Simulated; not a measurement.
Geometry relaxation, with input and output: BH3O3

System: BH3O3, SMILES OB(O)O.
Method: B3LYP/6-31G*, RKS.

The geometry comes from this level: PBE0-D4/def2-TZVP. Figures and captions count atoms from 1; the log counts them from 0 in places.

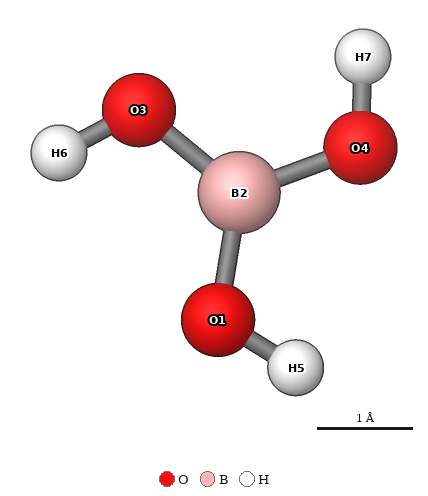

Fig. 1: The structure as given in the input (ball-and-stick view, seen on its broad side; atoms are numbered from 1 in the order of the input). Bond lengths as drawn: B–O 1.37 Å and H–O 0.96 Å.

### Results in brief

| quantity | value |
| --- | --- |
| outcome | converged |
| total energy | −252.475116 hartree |
| basis functions | 66 |
| largest force | 0.000 eV/Å |
| SCF solution under orbital rotations | stable |
| HOMO | −8.49 eV |
| LUMO | 1.64 eV |
| dipole moment | 0.00 D |
| hardware | 1 thread of Arm Neoverse V1, 112 GiB of memory available, shared host |
| wall time | 12 s |
| peak memory | 0.12 GiB |

### Input file
```yaml
basis:
  gaussian:
    orbitals: "6-31G*"
crystal:
  periodic: [false, false, false]
  atoms:
    - {symbol: O, position_ang: [-1.329950, -0.251650, 0.184550]}
    - {symbol: B, position_ang: [-0.000000, 0.000000, -0.000010]}
    - {symbol: O, position_ang: [0.430260, 1.279290, -0.210830]}
    - {symbol: O, position_ang: [0.899670, -1.027640, 0.026210]}
    - {symbol: H, position_ang: [-1.506600, -1.184610, 0.322580]}
    - {symbol: H, position_ang: [-0.292710, 1.910130, -0.207270]}
    - {symbol: H, position_ang: [1.799320, -0.725540, -0.115220]}
hamiltonian:
  xc: {name: B3LYP}
relax:
  f_tol: 0.002
output: {orbitals: {seedname: orbitals}}
```

Launched with:
```bash
dft run run.yaml --threads 1 --pin off --max-ram 2610MiB --events-out events.jsonl --progress --plain --runs-dir runs
```

### Output
```
The last accepted step is kept in runs//last_step.txt (removed where the run ends without a failure and the disk answers)
Functional definition: B3LYP
  name "B3LYP"
  parameter a0 = 0.2
  parameter ax = 0.72
  parameter ac = 0.81
  exchange = (1 - a0 - ax)*slater_x + ax*b88_x + a0*exact_x
  correlation = (1 - ac)*vwn_rpa_c + ac*lyp_c
677 factors; integrals over basis functions are off by at most 3.8e-4 eV
mean field evaluation 1: about -6861.5641 eV, gradient 7.3e1 eV
mean field evaluation 2: about -6853.8662 eV, gradient 1.0e2 eV
mean field evaluation 4: about -6870.1879 eV, gradient 1.2e0 eV
mean field evaluation 8: about -6870.1891 eV, gradient 1.1e-2 eV
mean field -6870.18914050 eV, -252.4747941318 hartree, gradient 2.5e-5 eV, S^2 0.000000; 0 other end points of the search recorded, 0 dependent functions left out
the calculation of the forces begins
reference -6870.18930279 eV, -252.4748000959 hartree; 16, 16 occupied and 50, 50 virtual orbitals, 677 factors
relax step   1: F+E_penalty+E_count = -6870.18914050 eV  Δ(F+E_penalty+E_count) = +0.000e0 eV  max|allowed force component| = 4.400e-1 eV/Å  Δτ_max = 0.0000 Å  (21 SCF iters, accepted)
these checks for a lower state are left out or cut short: starts, cluster_reference, orbital_swaps, neighbouring_geometries, increment
677 factors; integrals over basis functions are off by at most 3.8e-4 eV
mean field evaluation 16: about -6870.1957 eV, gradient 5.8e-2 eV
mean field -6870.19570376 eV, -252.4750353271 hartree, gradient 1.1e-5 eV, S^2 0.000000; 0 other end points of the search recorded, 0 dependent functions left out
the calculation of the forces begins
reference -6870.19586649 eV, -252.4750413076 hartree; 16, 16 occupied and 50, 50 virtual orbitals, 677 factors
relax step   2: F+E_penalty+E_count = -6870.19570376 eV  Δ(F+E_penalty+E_count) = -6.563e-3 eV  max|allowed force component| = 1.766e-1 eV/Å  Δτ_max = 0.0044 Å  (26 SCF iters, accepted)
these checks for a lower state are left out or cut short: starts, cluster_reference, orbital_swaps, neighbouring_geometries, increment
677 factors; integrals over basis functions are off by at most 3.9e-4 eV
mean field -6870.19736876 eV, -252.4750965149 hartree, gradient 1.1e-5 eV, S^2 0.000000; 0 other end points of the search recorded, 0 dependent functions left out
the calculation of the forces begins
reference -6870.19753154 eV, -252.4751024969 hartree; 16, 16 occupied and 50, 50 virtual orbitals, 677 factors
relax step   3: F+E_penalty+E_count = -6870.19736876 eV  Δ(F+E_penalty+E_count) = -1.665e-3 eV  max|allowed force component| = 3.614e-2 eV/Å  Δτ_max = 0.0041 Å  (25 SCF iters, accepted)
these checks for a lower state are left out or cut short: starts, cluster_reference, orbital_swaps, neighbouring_geometries, increment
677 factors; integrals over basis functions are off by at most 3.9e-4 eV
mean field evaluation 32: about -6870.1977 eV, gradient 1.1e-4 eV
mean field -6870.19773702 eV, -252.4751100481 hartree, gradient 1.2e-5 eV, S^2 0.000000; 0 other end points of the search recorded, 0 dependent functions left out
the calculation of the forces begins
reference -6870.19789953 eV, -252.4751160205 hartree; 16, 16 occupied and 50, 50 virtual orbitals, 677 factors
relax step   4: F+E_penalty+E_count = -6870.19773702 eV  Δ(F+E_penalty+E_count) = -3.683e-4 eV  max|allowed force component| = 1.933e-2 eV/Å  Δτ_max = 0.0063 Å  (27 SCF iters, accepted)
these checks for a lower state are left out or cut short: starts, cluster_reference, orbital_swaps, neighbouring_geometries, increment
677 factors; integrals over basis functions are off by at most 3.9e-4 eV
mean field -6870.19774804 eV, -252.4751104532 hartree, gradient 1.6e-5 eV, S^2 0.000000; 0 other end points of the search recorded, 0 dependent functions left out
the calculation of the forces begins
reference -6870.19791056 eV, -252.4751164256 hartree; 16, 16 occupied and 50, 50 virtual orbitals, 677 factors
relax step   5: F+E_penalty+E_count = -6870.19774804 eV  Δ(F+E_penalty+E_count) = -1.102e-5 eV  max|allowed force component| = 2.563e-4 eV/Å  Δτ_max = 0.0005 Å  (16 SCF iters, accepted)
```

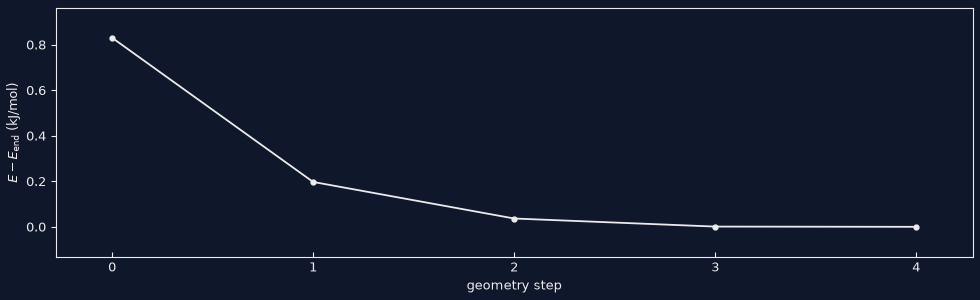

Fig. 2: Progress of the relaxation, step by step (the first geometry is step 0 here and step 1 in the log). The largest moves after the best rigid fit, 0.011 Å, are those of O1, O3 and O4. By element the largest moves are O 0.011 Å, H 0.007 Å. B stays in place. Among the contacts that change: O1–H5 0.960 → 0.967 Å, B2–O3 1.366 → 1.372 Å. The energy falls by 0.83 kJ/mol in 4 geometry steps. Largest force component: 0.44 eV/Å at the start, 0.00026 eV/Å at the end. (Atoms are counted from 1 in the order of the input.)

```
677 factors; integrals over basis functions are off by at most 3.9e-4 eV
mean field -6870.19774804 eV, -252.4751104532 hartree, gradient 1.6e-5 eV, S^2 0.000000; 1 other end points of the search recorded, 0 dependent functions left out
the calculation of the forces begins
reference -6870.19791056 eV, -252.4751164256 hartree; 16, 16 occupied and 50, 50 virtual orbitals, 677 factors
Total energy: -6870.19791056 eV, -252.4751164256 hartree
Atom 0 at    -1.337529    -0.244056     0.184488 Å, force    -0.000121    -0.000097    -0.000064 eV/Å
Atom 1 at    -0.000006    -0.000001    -0.000016 Å, force     0.000101     0.000045     0.000256 eV/Å
Atom 2 at     0.440549     1.281955    -0.212323 Å, force    -0.000013     0.000096    -0.000100 eV/Å
Atom 3 at     0.896969    -1.037902     0.027844 Å, force     0.000079    -0.000059    -0.000092 eV/Å
Atom 4 at    -1.500414    -1.187733     0.322239 Å, force    -0.000075    -0.000013     0.000009 eV/Å
Atom 5 at    -0.298438     1.906369    -0.206161 Å, force     0.000014     0.000073    -0.000012 eV/Å
Atom 6 at     1.798859    -0.718653    -0.116062 Å, force     0.000016    -0.000045     0.000003 eV/Å
Dipole moment:     0.000005    -0.000004    -0.000009 e Å
```

### Trajectory as extended XYZ (Å, eV, eV/Å), 5 frames, from step=1 to step=5
```
7
Properties=species:S:1:pos:R:3:forces:R:3 step=1 energy=-6870.18914
O    -1.3299   -0.2516    0.1845   -0.2361   0.3740  -0.0200
B     0.0000    0.0000    0.0000   -0.0002   0.0002  -0.0002
O     0.4303    1.2793   -0.2108    0.4400   0.0124  -0.0520
O     0.8997   -1.0276    0.0262   -0.2042  -0.3871   0.0724
H    -1.5066   -1.1846    0.3226   -0.0139  -0.3806   0.0496
H    -0.2927    1.9101   -0.2073   -0.3236   0.2073   0.0110
H     1.7993   -0.7255   -0.1152    0.3380   0.1739  -0.0608
7
Properties=species:S:1:pos:R:3:forces:R:3 step=2 energy=-6870.19570
O    -1.3338   -0.2495    0.1847   -0.1323   0.1268  -0.0009
B     0.0000    0.0000    0.0000   -0.0001   0.0002   0.0002
O     0.4340    1.2815   -0.2115    0.1747   0.0494  -0.0264
O     0.8998   -1.0320    0.0268   -0.0424  -0.1766   0.0271
H    -1.5083   -1.1885    0.3233    0.0325  -0.1085   0.0099
H    -0.2952    1.9135   -0.2074   -0.1100   0.0275   0.0092
H     1.8035   -0.7251   -0.1158    0.0776   0.0811  -0.0192
7
Properties=species:S:1:pos:R:3:forces:R:3 step=3 energy=-6870.19737
O    -1.3369   -0.2468    0.1848   -0.0250   0.0086   0.0020
B     0.0000    0.0000    0.0000   -0.0001  -0.0001  -0.0006
O     0.4378    1.2828   -0.2121    0.0197   0.0173  -0.0042
O     0.8991   -1.0360    0.0274    0.0054  -0.0259   0.0029
H    -1.5059   -1.1895    0.3231    0.0332   0.0145  -0.0056
H    -0.2973    1.9121   -0.2070   -0.0036  -0.0361   0.0050
H     1.8033   -0.7226   -0.1161   -0.0296   0.0217   0.0007
7
Properties=species:S:1:pos:R:3:forces:R:3 step=4 energy=-6870.19774
O    -1.3373   -0.2438    0.1844   -0.0154  -0.0117   0.0033
B     0.0000    0.0000    0.0000    0.0000   0.0000  -0.0001
O     0.4407    1.2816   -0.2123   -0.0027   0.0193  -0.0021
O     0.8966   -1.0378    0.0279    0.0181  -0.0076  -0.0011
H    -1.5000   -1.1876    0.3222   -0.0006   0.0075  -0.0009
H    -0.2985    1.9059   -0.2061    0.0068  -0.0033  -0.0004
H     1.7985   -0.7183   -0.1161   -0.0061  -0.0042   0.0012
7
Properties=species:S:1:pos:R:3:forces:R:3 step=5 energy=-6870.19775
O    -1.3375   -0.2441    0.1845   -0.0001  -0.0001  -0.0001
B     0.0000    0.0000    0.0000    0.0001   0.0000   0.0003
O     0.4405    1.2820   -0.2123    0.0000   0.0001  -0.0001
O     0.8970   -1.0379    0.0278    0.0001  -0.0001  -0.0001
H    -1.5004   -1.1877    0.3222   -0.0001   0.0000   0.0000
H    -0.2984    1.9064   -0.2062    0.0000   0.0001   0.0000
H     1.7989   -0.7187   -0.1161    0.0000   0.0000   0.0000
```

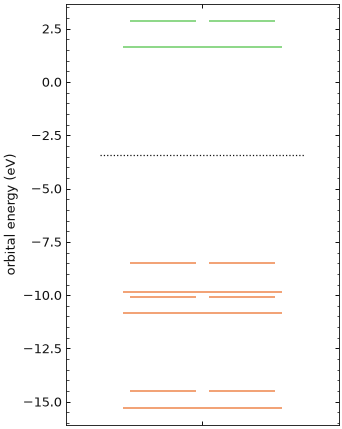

Fig. 3: Orbital energies near the frontier; the dotted line parts filled from empty levels, and levels within 0.02 eV of each other stand side by side. Highest filled −8.49 eV, lowest empty 1.64 eV, 10.13 eV apart.
